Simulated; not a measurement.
## Frequency calculation of BSiN2H5

The run: frequency calculation of BSiN2H5. Method and program: HF/3-21G, RHF.

The geometry was optimised with HF/3-21G. Figures and captions count atoms from 1; the log counts them from 0 in places.

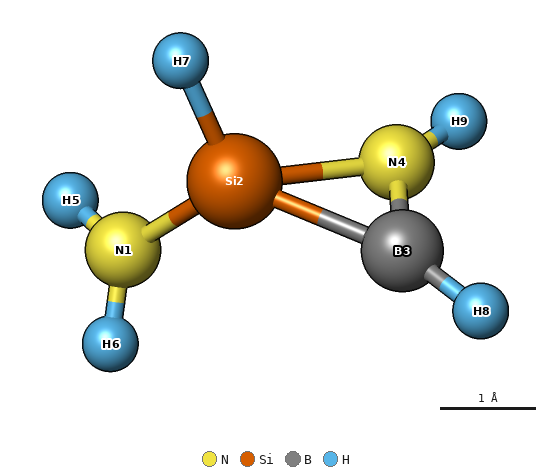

**Figure 1.** The structure as given in the input (ball-and-stick view, seen at a tilt; atoms are numbered from 1 in the order of the input). Bond lengths as drawn: B–H 1.18 Å, B–N 1.39 Å, B–Si 1.97 Å, H–N 1.00 Å, H–Si 1.48 Å and N–Si 1.73 to 1.80 Å.

Input file
```yaml
crystal:
  periodic: [false, false, false]
  atoms:
    - {symbol: N, position_ang: [-0.636578, 1.625796, 0.176945]}
    - {symbol: Si, position_ang: [0.238033, 0.181105, 0.558646]}
    - {symbol: B, position_ang: [-0.236221, -1.667529, 0.055339]}
    - {symbol: N, position_ang: [0.683023, -0.984437, -0.736574]}
    - {symbol: H, position_ang: [-0.195333, 2.489590, -0.069994]}
    - {symbol: H, position_ang: [-1.633607, 1.654536, 0.108549]}
    - {symbol: H, position_ang: [1.409265, 0.567375, 1.377294]}
    - {symbol: H, position_ang: [-0.749447, -2.727021, 0.074491]}
    - {symbol: H, position_ang: [1.209364, -1.185715, -1.561897]}
basis:
  gaussian:
    orbitals: 3-21G.json
hamiltonian:
  xc: hf
phonons:
  temperatures: {t_min: 298.15, t_max: 298.15, t_step: 1}
```

Launched with:
```bash
dft run molecule.yaml --threads 1 --pin off --max-ram 3480MiB --events-out events.jsonl --progress --plain --runs-dir runs
```

What the program printed
```
Functional definition: HF
  name "HF"
  exchange = exact_x
  correlation = 0
680 factors; integrals over basis functions are off by at most 5.0e-4 eV
mean field evaluation 1: about -11512.1940 eV, gradient 3.4e1 eV
mean field evaluation 2: about -11512.3822 eV, gradient 3.4e1 eV
mean field evaluation 4: about -11514.8790 eV, gradient 2.8e0 eV
mean field evaluation 8: about -11514.9096 eV, gradient 1.9e-4 eV
mean field -11514.90957857 eV, -423.1651219264 hartree, gradient 2.2e-5 eV, S^2 0.000000; 0 other end points of the search recorded, 0 dependent functions left out
the calculation of the forces begins
reference -11514.90957857 eV, -423.1651219264 hartree; 19, 19 occupied and 31, 31 virtual orbitals, 680 factors
these checks for a lower state are left out or cut short: stability, starts, cluster_reference, orbital_swaps, neighbouring_geometries, increment
680 factors; integrals over basis functions are off by at most 5.0e-4 eV
mean field evaluation 16: about -11514.9093 eV, gradient 7.1e-3 eV
mean field -11514.90934651 eV, -423.1651133985 hartree, gradient 1.8e-6 eV, S^2 0.000000; 0 other end points of the search recorded, 0 dependent functions left out
[... from here on the field's lines of each further geometry are left out, up to the last ...]
the calculation of the forces begins
reference -11514.90947137 eV, -423.1651179870 hartree; 19, 19 occupied and 31, 31 virtual orbitals, 680 factors
these checks for a lower state are left out or cut short: stability, starts, cluster_reference, orbital_swaps, neighbouring_geometries, increment
680 factors; integrals over basis functions are off by at most 5.0e-4 eV
mean field -11514.90947298 eV, -423.1651180459 hartree, gradient 1.8e-6 eV, S^2 0.000000; 0 other end points of the search recorded, 0 dependent functions left out
the calculation of the forces begins
reference -11514.90947298 eV, -423.1651180459 hartree; 19, 19 occupied and 31, 31 virtual orbitals, 680 factors
Total energy: -11514.90957857 eV, -423.1651219264 hartree
Atom 0 at    -0.636578     1.625796     0.176945 Å, force    -0.000190    -0.000265    -0.000087 eV/Å
Atom 1 at     0.238033     0.181105     0.558646 Å, force     0.000158    -0.000319    -0.000185 eV/Å
Atom 2 at    -0.236221    -1.667529     0.055339 Å, force     0.000189     0.000266    -0.000230 eV/Å
Atom 3 at     0.683023    -0.984437    -0.736574 Å, force    -0.000470     0.000163     0.000345 eV/Å
Atom 4 at    -0.195333     2.489590    -0.069994 Å, force     0.000143    -0.000007     0.000086 eV/Å
Atom 5 at    -1.633607     1.654536     0.108549 Å, force    -0.000146     0.000046    -0.000187 eV/Å
Atom 6 at     1.409265     0.567375     1.377294 Å, force     0.000205    -0.000048     0.000247 eV/Å
Atom 7 at    -0.749447    -2.727021     0.074491 Å, force     0.000057     0.000157     0.000182 eV/Å
Atom 8 at     1.209364    -1.185715    -1.561897 Å, force     0.000054     0.000007    -0.000169 eV/Å
Dipole moment:    -0.019132     0.252979    -0.239666 e Å
Vibrations: 248.51 280.22 327.28 587.23 602.90 657.23 724.22 737.36 891.04 936.02 964.66 973.04 1029.89 1211.39 1405.48 1774.64 2304.19 2849.52 3735.26 3769.74 3839.88 cm⁻¹, zero-point energy 1.850445 eV
```

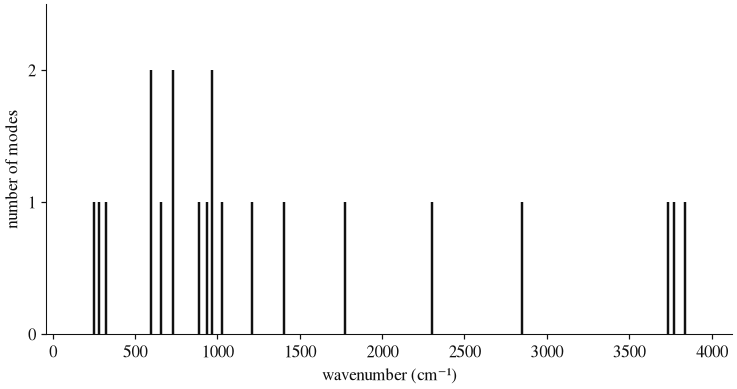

**Figure 2.** Harmonic vibrational wavenumbers from the force constants; neighbouring modes closer than 16 cm⁻¹ are counted in one stick. 21 modes from 249 to 3840 cm⁻¹, none imaginary.

Key numbers

```json
{"quantity": "outcome", "value": "converged"}
{"quantity": "total energy", "value": "−423.165122 hartree"}
{"quantity": "basis functions", "value": "50"}
{"quantity": "largest force", "value": "0.001 eV/Å"}
{"quantity": "zero-point energy", "value": "0.068003 hartree"}
{"quantity": "dipole moment", "value": "1.68 D"}
{"quantity": "wavenumbers, lowest and highest", "value": "249 and 3840 cm⁻¹"}
{"quantity": "hardware", "value": "1 thread of Arm Neoverse V2, 24 GiB of memory available, shared host"}
{"quantity": "wall time", "value": "23 s"}
{"quantity": "peak memory", "value": "0.089 GiB"}
```
